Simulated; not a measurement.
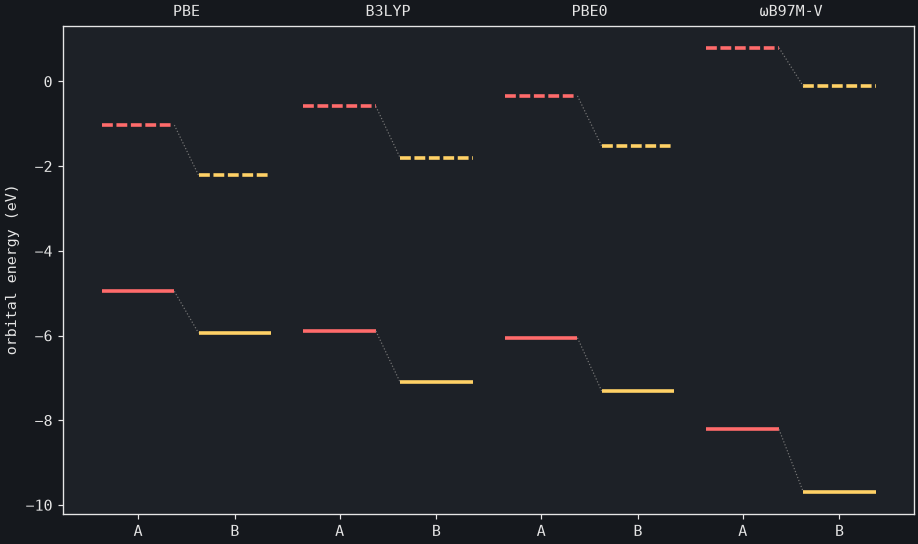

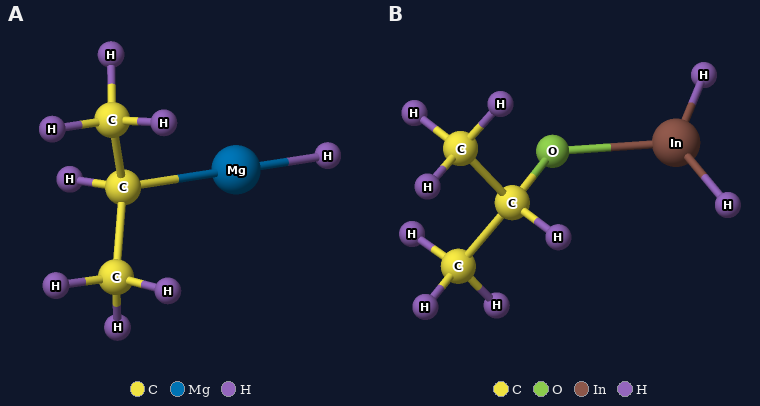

One change: A, C₃H₈Mg (SMILES C[CH](C)[MgH]), becomes B, C₃H₉InO (SMILES CC(C)[O][InH2]). MgH on C is replaced by InH₂O (bound through O). HOMO (solid) and LUMO (dashed) computed in def2-TZVPP at PBE0-D4/def2-TZVP geometries, both minima by their frequencies, gas phase. Empty levels above zero depend strongly on the basis.

> What does the change do to HOMO and LUMO?

PBE: the HOMO falls by 0.99 eV, the LUMO falls by 1.18 eV, and the separation goes from 3.93 to 3.73 eV. B3LYP: the HOMO falls by 1.21 eV, the LUMO falls by 1.21 eV, and the separation goes from 5.30 to 5.30 eV. PBE0: the HOMO falls by 1.26 eV, the LUMO falls by 1.18 eV, and the separation goes from 5.71 to 5.79 eV. ωB97M-V: the HOMO falls by 1.47 eV, the LUMO falls by 0.90 eV, and the separation goes from 9.01 to 9.58 eV.

> Do the functionals agree on the effect?

They agree on the direction for both levels; the HOMO shift lies between −1.47 and −0.99 eV and the LUMO shift between −1.21 and −0.90 eV, while the separations themselves differ by up to 5.9 eV between functionals.

Known limits of this run: core potentials past krypton; spin-orbit coupling is left out, and with In it can shift these values; one conformer of each flexible molecule.
